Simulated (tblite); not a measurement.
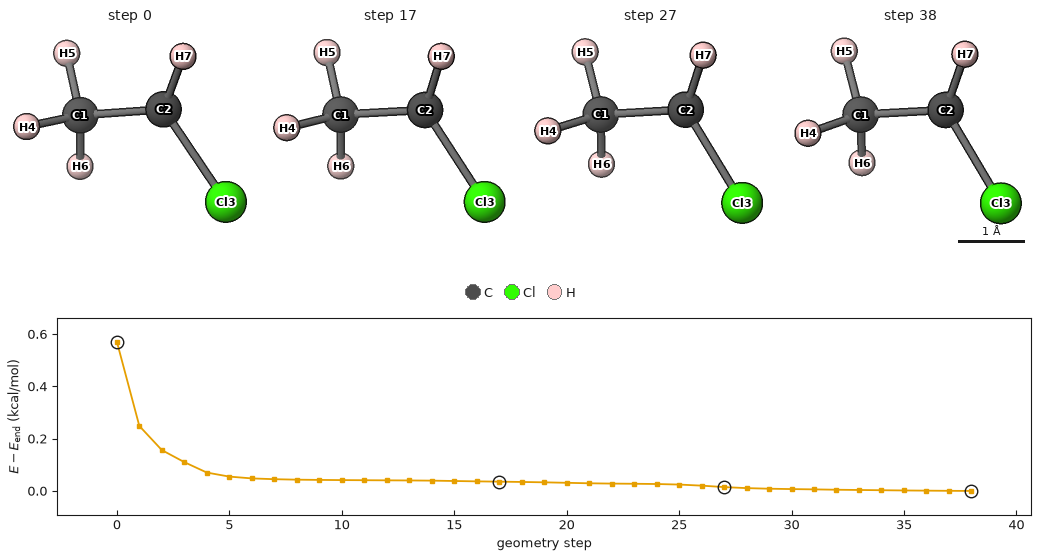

Frames of a relaxation of C2H4Cl (multiplicity 2), marked on the history of the run. A ball-and-stick model, seen at a tilt.

All numbers below come from GFN2-xTB geometry optimisation, gas phase in tblite. 

### Describe the path.

The largest move after the best rigid fit is that of Cl3, 0.13 Å. By element the largest moves are Cl 0.13 Å, H 0.11 Å, C 0.05 Å. Near-neighbour distances that change, for instance: C2–Cl3 1.724 → 1.697 Å, C1–H4 1.089 → 1.098 Å, C1–H5 1.097 → 1.088 Å, C2–H7 1.081 → 1.074 Å. Bond angles that change, for instance: C1–C2–H7 125.4° → 122.1°, C2–C1–H6 112.8° → 110.8°. Over 38 geometry steps the energy falls by 0.57 kcal/mol. The run took 0.1 s on 1 thread of Arm Neoverse V1, with other jobs on the host. From step 0 to 17: H7 moves most (0.04 Å), energy −0.54 kcal/mol. From step 17 to 27: Cl3 moves most (0.07 Å), energy −0.02 kcal/mol. From step 27 to 38: H7 moves most (0.05 Å), energy −0.01 kcal/mol.

```
step  E − E(0), kcal/mol
   0                0.00
   1               -0.32
   2               -0.41
   3               -0.46
   4               -0.50
   5               -0.52
   6               -0.52
   7               -0.53
   8               -0.53
   9               -0.53
  10               -0.53
  11               -0.53
  13               -0.53
  14               -0.53
  16               -0.53
  17               -0.54
  19               -0.54
  20               -0.54
  22               -0.54
  23               -0.54
  25               -0.55
  26               -0.55
  28               -0.56
  29               -0.56
  31               -0.57
  32               -0.57
  34               -0.57
  35               -0.57
  37               -0.57
  38               -0.57
```
